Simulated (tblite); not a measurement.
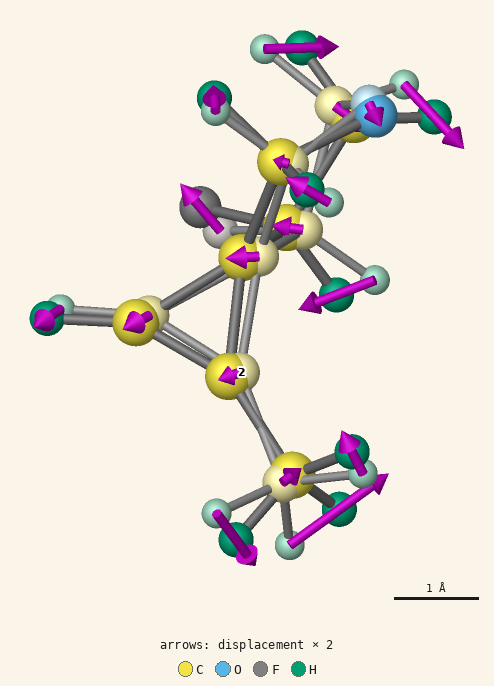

A relaxation of C$_{7}$H$_{9}$FO. The starting structure is drawn faded, the final one solid; purple arrows show the displacements, 2 times their true length. The two geometries are superimposed by the best rigid fit.

A ball-and-stick model, seen from a free direction.

Method: GFN2-xTB geometry optimisation, gas phase (tblite 0.8.0). 

Atoms of which element are displaced furthest, and by how much?

Answer. Hydrogen: up to 0.73 Å, against 0.38 Å for fluorine.

What happened in the run?

Answer. The energy falls by 10.2 kcal/mol in 95 geometry steps. The atom that moves furthest after the best rigid fit is an H atom (0.73 Å). By element the largest moves are H 0.73 Å, F 0.38 Å, C 0.28 Å, O 0.17 Å. Among the contacts that change: C–C 1.479 → 1.526 Å, C–C 1.504 → 1.464 Å, C–H 1.117 → 1.088 Å, C–C 1.474 → 1.499 Å. Bond angles that change, for instance: C–C–C 151.0° → 142.8°, C–C–C 145.1° → 153.0°, C–C–H 107.5° → 113.3°. Groups turn about C–C by about 30°.

The GFN2-xTB geometry optimisation behind this (18 atoms in its input) took 3.7 s on one thread of Intel Xeon at 2.5 GHz, with a peak memory of 0.18 GiB. The host was shared with other jobs, which can slow a run.
